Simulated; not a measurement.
CH₇AsSeSi: several calculations on one system

## 1. Relaxation

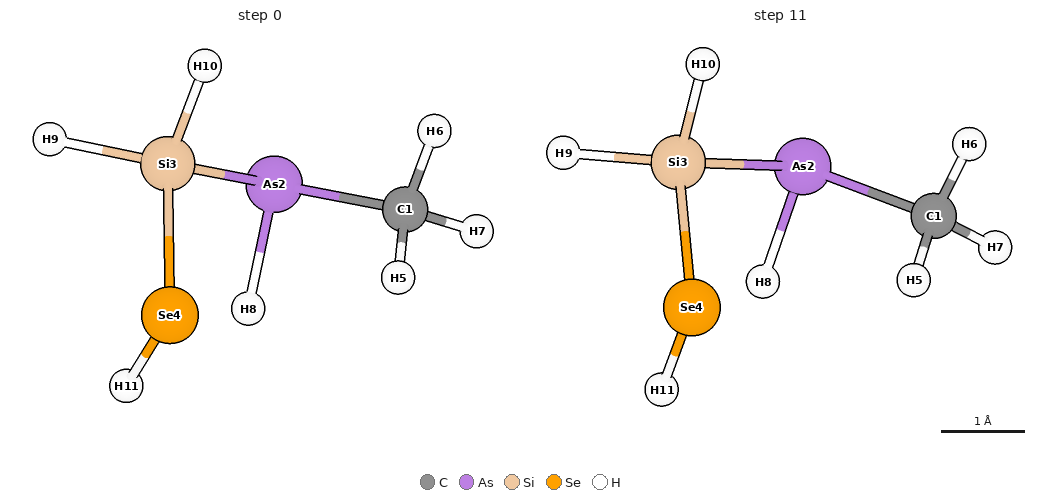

The structure of CH7AsSeSi before (left) and after (right) a relaxation, at one scale.

The picture is a ball-and-stick view, seen at a tilt.

The run was meant to prepare an end point of a later path (torsion) calculation, from a guessed geometry; whether the relaxed structure still is that end point isn't judged here.

These are results of RKS PBE0-D4/def2-SVP, not measurements.

The input:
```yaml
crystal:
  periodic: [false, false, false]
  atoms:
    - { symbol: C, position_ang: [-1.1529, 1.1471, -0.4781] }
    - { symbol: As, position_ang: [-1.0053, 0.0843, 1.1294] }
    - { symbol: Si, position_ang: [1.2285, -0.2976, 0.7452] }
    - { symbol: Se, position_ang: [1.6381, -1.3322, -1.2507] }
    - { symbol: H, position_ang: [-0.8291, 0.6352, -1.3969] }
    - { symbol: H, position_ang: [-0.6282, 2.1501, -0.3712] }
    - { symbol: H, position_ang: [-2.2473, 1.4355, -0.6319] }
    - { symbol: H, position_ang: [-1.3903, -1.2019, 0.3775] }
    - { symbol: H, position_ang: [1.7885, -1.1441, 1.8713] }
    - { symbol: H, position_ang: [1.9864, 0.9825, 0.7894] }
    - { symbol: H, position_ang: [0.677, -2.516, -0.7635] }
basis:
  gaussian: { orbitals: def2-SVP }
hamiltonian:
  xc: pbe0
  dispersion: d4
relax:
  f_tol: 0.015
  max_steps: 40
```

Launched with:
```bash
dft run input.yaml --threads 2 --pin off --max-ram 3072MiB --backend cpu --events-out ev --progress --plain --runs-dir out
```

What changed between the two?

Answer. Over 10 accepted moves (11 points after the start) the energy falls by 34.4 kJ/mol. The largest force component goes from 2.1 to 0.013 eV/Å. The line search rejected the trial step at point 5 of the run, counted from 0. The largest move after the best rigid fit is that of H8, 0.45 Å. Largest moves by element: H 0.45 Å, As 0.24 Å, C 0.13 Å, Se 0.13 Å, Si 0.12 Å. Near-neighbour distances that change, for instance: Se4–H11 1.601 → 1.472 Å, As2–Si3 2.299 → 2.367 Å, C1–As2 1.933 → 1.974 Å, C1–H6 1.137 → 1.099 Å. Bond angles that change, for instance: Se4–Si3–H10 108.9° → 103.3°, C1–As2–Si3 91.5° → 97.1°, Si3–Se4–H11 87.8° → 93.2°.

## 2. Relaxation

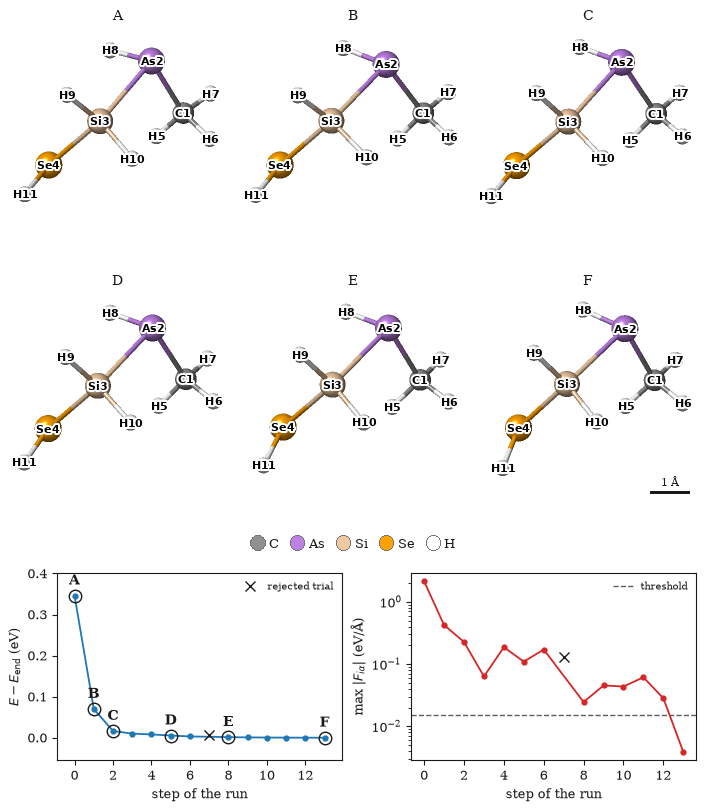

Frames of a relaxation of CH₇AsSeSi, marked on the history of the run. The picture is a ball-and-stick view, seen from a free direction.

The run was meant to prepare an end point of a later path (torsion) calculation, from a guessed geometry; whether the relaxed structure still is that end point isn't judged here.

All numbers below come from an electronic-structure code, RKS PBE0-D4/def2-SVP.

Input
```yaml
crystal:
  periodic: [false, false, false]
  atoms:
    - { symbol: C, position_ang: [-1.1529, 1.1471, -0.4781] }
    - { symbol: As, position_ang: [-1.0053, 0.0843, 1.1294] }
    - { symbol: Si, position_ang: [1.2285, -0.2976, 0.7452] }
    - { symbol: Se, position_ang: [1.6381, -1.3322, -1.2507] }
    - { symbol: H, position_ang: [-0.8291, 0.6352, -1.3969] }
    - { symbol: H, position_ang: [-0.6282, 2.1501, -0.3712] }
    - { symbol: H, position_ang: [-2.2473, 1.4355, -0.6319] }
    - { symbol: H, position_ang: [-1.3903, -1.2019, 0.3775] }
    - { symbol: H, position_ang: [1.7885, -1.1441, 1.8713] }
    - { symbol: H, position_ang: [1.9864, 0.9825, 0.7894] }
    - { symbol: H, position_ang: [3.1885, -1.34966, -0.85267] }
basis:
  gaussian: { orbitals: def2-SVP }
hamiltonian:
  xc: pbe0
  dispersion: d4
relax:
  f_tol: 0.015
  max_steps: 40
```

Run as
```bash
dft run input.yaml --threads 2 --pin off --max-ram 3072MiB --backend cpu --events-out ev --progress --plain --runs-dir out
```

What happens along the run?

Answer. After 12 accepted moves (13 points after the start) the energy has fallen by 0.346 eV. The largest force component goes from 2.1 to 0.0039 eV/Å. The line search rejected the trial step at point 7 of the run, counted from 0. H11 moves most after the best rigid fit: 0.41 Å. By element the largest moves are H 0.41 Å, Si 0.16 Å, As 0.12 Å, C 0.11 Å, Se 0.07 Å. Some distances before and after: Se4–H11 1.601 → 1.472 Å, As2–Si3 2.299 → 2.364 Å, C1–As2 1.933 → 1.977 Å, C1–H6 1.137 → 1.099 Å. Among the angles between lasting bonds that change: Si3–Se4–H11 87.8° → 94.1°, C1–As2–Si3 91.5° → 97.3°, H6–C1–H7 103.4° → 108.4°. Among other motions, groups turn about Si3–Se4 by about 20°. The run took 81 s on 2 threads of Arm Neoverse V1 (shared host), peak memory 0.38 GiB. From step 0 to 1: H5 moves most (0.19 Å), energy −0.276 eV. From step 1 to 2: H9 moves most (0.13 Å), energy −0.054 eV. From step 2 to 5: H11 moves most (0.10 Å), energy −0.011 eV. From step 5 to 8: H11 moves most (0.15 Å), energy −0.004 eV. From step 8 to 13: H11 moves most (0.13 Å), energy −0.001 eV.

```tsv
step	E − E(0), eV	largest force component, eV/Å	note
0	0.0000	2.1317	
1	-0.2763	0.4234	
2	-0.3299	0.2264	
3	-0.3363	0.0631	
4	-0.3383	0.1862	
5	-0.3410	0.1093	
6	-0.3432	0.1709	
7	-0.3407	0.1310	rejected
8	-0.3449	0.0245	
9	-0.3455	0.0452	
10	-0.3459	0.0435	
11	-0.3460	0.0611	
12	-0.3462	0.0282	
13	-0.3463	0.0039
```

## 3. Path

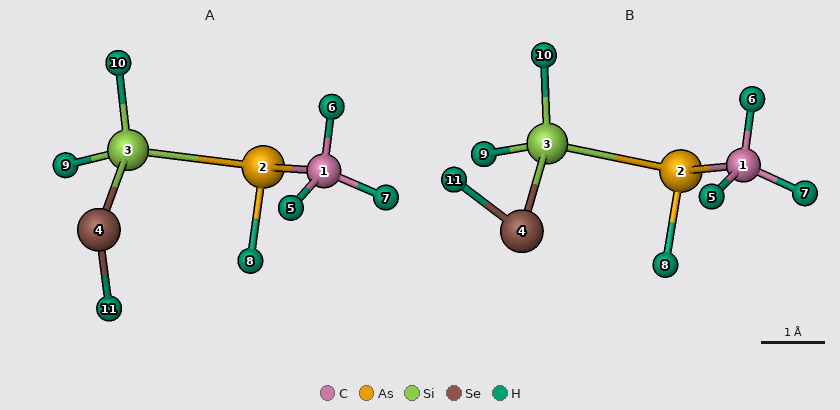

The two relaxed end points of a path for CH₇AsSeSi. The picture is a ball-and-stick view, seen at a tilt.

Level of theory: RKS PBE0-D4/def2-SVP.

Settings: 7 movable images; climbing image; force threshold 0.05 eV/Å; iteration limit 43.

Start:
```xyz
11

C    -1.2415    1.1628   -0.5721
As   -0.9564    0.3131    1.1869
Si    1.2812   -0.3689    0.8232
Se    1.7245   -1.2336   -1.2559
H    -0.8052    0.5787   -1.3943
H    -0.7829    2.1618   -0.5516
H    -2.3228    1.2806   -0.7299
H    -1.4781   -1.0690    0.7958
H     1.6655   -1.3397    1.8926
H     2.1808    0.8216    0.8984
H     0.8004   -2.3645   -1.0726
```

End:
```xyz
11

C    -1.2943    1.2261   -0.5416
As   -0.9880    0.4476    1.2497
Si    1.1092   -0.5433    0.7930
Se    0.9634   -1.8190   -1.1101
H    -1.0270    0.5453   -1.3606
H    -0.6930    2.1427   -0.6228
H    -2.3559    1.4997   -0.6197
H    -1.7191   -0.8694    0.9972
H     1.5226   -1.3648    1.9712
H     2.1283    0.5321    0.5895
H     2.4194   -1.8541   -1.3253
```

> What barrier does the band find between them, and by what path?

The highest point, image 4, lies 0.077 eV above the start and 0.033 eV above the end; the end is at +0.043 eV relative to the start. The motion is a rotation about the Si3–Se4 bond by about 135°. No bond forms or breaks between the ends. Bond angles that change up to the highest image, for instance: Se4–Si3–H10 103.3° → 110.0°, As2–Si3–Se4 115.5° → 112.1°. The band converged in 13 iterations, with a climbing image at the top. At the top, the vibrational analysis gives one imaginary mode (139i cm⁻¹), as a transition state must have.

Energies of the converged images:

| image | path (Å) | E (eV) |
| --- | --- | --- |
| 0 | 0.00 | 0.000 |
| 1 | 0.41 | 0.008 |
| 2 | 0.81 | 0.032 |
| 3 | 1.22 | 0.063 |
| 4 | 1.64 | 0.077 |
| 5 | 1.96 | 0.071 |
| 6 | 2.28 | 0.058 |
| 7 | 2.59 | 0.047 |
| 8 | 2.91 | 0.043 |

The geometry at the top of the path:

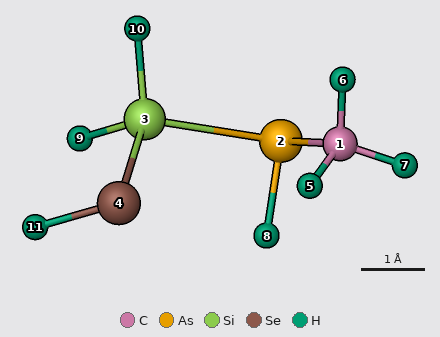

Cost: 7.3 min on 2 threads of Arm Neoverse V1 (shared host), peak memory 0.38 GiB.
